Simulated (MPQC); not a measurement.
# BSiH4 (SMILES B[SiH2]): ROBLYP/aug-cc-pVDZ

What is the vertical ionisation energy of BSiH4 at ROBLYP/aug-cc-pVDZ? 

The results are computed with MPQC 2.3.1.

1 further run of the same task is left out (it didn't finish).

### 1 The molecule

The species is BSiH4 (6 atoms), meant as a doublet with charge 0. As SMILES, `B[SiH2]`. The shape is that of a GFN2-xTB optimisation.

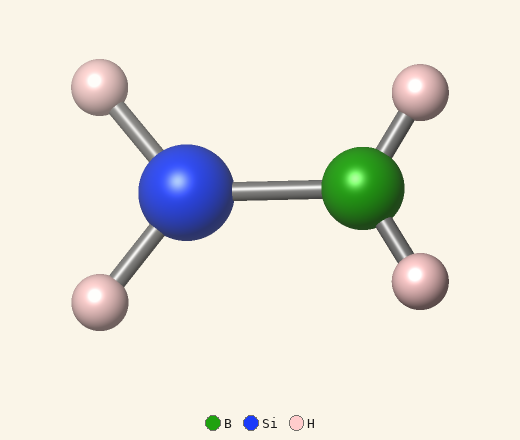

The structure, seen from a chosen angle (boron green, silicon blue, hydrogen pink).

### 2 Energy and gradient at ROBLYP/aug-cc-pVDZ

File mol.in:

```
% BH4Si RKS
memory: 1000000000
optimize: no
gradient: yes
method: RKS (xc = BLYP grid = coarse)
basis: aug-cc-pVDZ
molecule: (bohr)
  B   -0.00697309  -1.95998614   0.21669489
  Si   0.00837149   1.56769790  -0.17377921
  H   -1.38133311  -2.95602299   1.65596700
  H    1.35578401  -3.25998543  -0.96852243
  H    1.56492000   3.13498005  -1.86716279
  H   -1.54075040   3.47331662   1.13678365
multiplicity: 2
symmetry: c1
checkpoint: no
```

Launch:

```sh
$ mpqc -o mol.out mol.in
```

Log:

```text
MPQC: Massively Parallel Quantum Chemistry
[...]
      HSOSSCF::init: total charge = 0
[...]
      iter     1 energy = -311.8736501085 delta = 4.48690e-01
[...]
  Integrated electron density error = 0.000075837365
  iter     1 energy = -316.4859830022 delta = 8.71027e-02
  Integrated electron density error = 0.000016771174
  iter     2 energy = -316.6261948218 delta = 4.12313e-02
[...]
  Integrated electron density error = 0.000020426030
  iter    17 energy = -316.6316678031 delta = 3.82432e-08
  Integrated electron density error = 0.000020426032
  iter    18 energy = -316.6316678031 delta = 2.45008e-08
  Integrated electron density error = 0.000020426030
  iter    19 energy = -316.6316678031 delta = 1.21861e-08
[...]
  LUMO is    13   A =  -0.060460
  total scf energy = -316.6316678031
[...]
  Integrated electron density error = 0.000020424586
  Total Gradient:
[...]
Value of the MolecularEnergy: -316.6316678031
  Gradient of the MolecularEnergy:
      1    0.0000540284
      2    0.0136549419
      3   -0.0014607252
      4    0.0000139671
      5   -0.0196581116
      6    0.0020603442
      7    0.0090102672
      8    0.0036676337
      9   -0.0091783116
     10   -0.0090114290
     11    0.0057017816
     12    0.0081370392
[...]
        symmetry = c1
[...]
        nbasis = 86
[...]
```

It took 50 s on 1 thread of Arm Neoverse V1, shared host; peak memory 0.57 GiB.

### 3 The singlet cation at the same level

File job.in:

```
% BH4Si
basis: aug-cc-pVDZ
symmetry: c1
memory: 1000000000
method: RKS (xc = BLYP grid = coarse)
molecule: (bohr)
  B  -0.00697309 -1.95998614 0.21669489
  Si 0.00837149 1.56769790 -0.17377921
  H  -1.38133311 -2.95602299 1.65596700
  H  1.35578401 -3.25998543 -0.96852243
  H  1.56492000 3.13498005 -1.86716279
  H  -1.54075040 3.47331662 1.13678365
optimize: no
checkpoint: no
charge: 1
gradient: yes
```

Launch:

```sh
$ mpqc job.in > job.out
```

Log:

```text
MPQC: Massively Parallel Quantum Chemistry
[...]
      CLSCF::init: total charge = 1
[...]
      nbasis = 18
[...]
      iter     1 energy = -311.7432708713 delta = 4.39331e-01
[...]
  Integrated electron density error = 0.000084487198
  iter     1 energy = -316.2344187561 delta = 8.63248e-02
  Integrated electron density error = 0.000009401830
  iter     2 energy = -316.3130866297 delta = 6.34638e-02
[...]
  Integrated electron density error = 0.000006367163
  iter     9 energy = -316.3149701914 delta = 5.85104e-07
  Integrated electron density error = 0.000006367079
  iter    10 energy = -316.3149701914 delta = 2.23700e-07
  Integrated electron density error = 0.000006367083
  iter    11 energy = -316.3149701914 delta = 2.82635e-08
[...]
  LUMO is    12   A =  -0.434049
  total scf energy = -316.3149701914
[...]
  Integrated electron density error = 0.000006357158
  Total Gradient:
[...]
Value of the MolecularEnergy: -316.3149701914
  Gradient of the MolecularEnergy:
      1    0.0002378685
      2    0.0622118788
      3   -0.0068556210
      4   -0.0001546155
      5   -0.0694919260
      6    0.0075907358
      7    0.0076125077
      8    0.0012061440
      9   -0.0074181750
     10   -0.0076176666
     11    0.0029094386
     12    0.0069652689
[...]
        symmetry = c1
[...]
```

Wall time 28 s (1 thread of Arm Neoverse V1, shared host); peak memory 0.57 GiB.

### 4 Results

At ROBLYP/aug-cc-pVDZ:

| quantity | value |
| --- | --- |
| doublet BSiH4: total energy | -316.63167 Eh |
| doublet BSiH4: largest force on an atom | 1.016 eV/Å |
| singlet cation: total energy | -316.31497 Eh |
| singlet cation: HOMO energy | -14.20 eV |
| singlet cation: LUMO energy | -11.81 eV |
| singlet cation: HOMO–LUMO gap | 2.39 eV |
| singlet cation: largest force on an atom | 3.595 eV/Å |
| vertical ionisation energy (to the singlet cation) | 8.618 eV |

**Reading.** The vertical ionisation energy comes to 8.62 eV (199 kcal/mol). The largest force (doublet BSiH4) is 1.02 eV/Å: the shape isn't a stationary point for this species at this level. Only the singlet of the ionised species was computed; a triplet could lie lower.
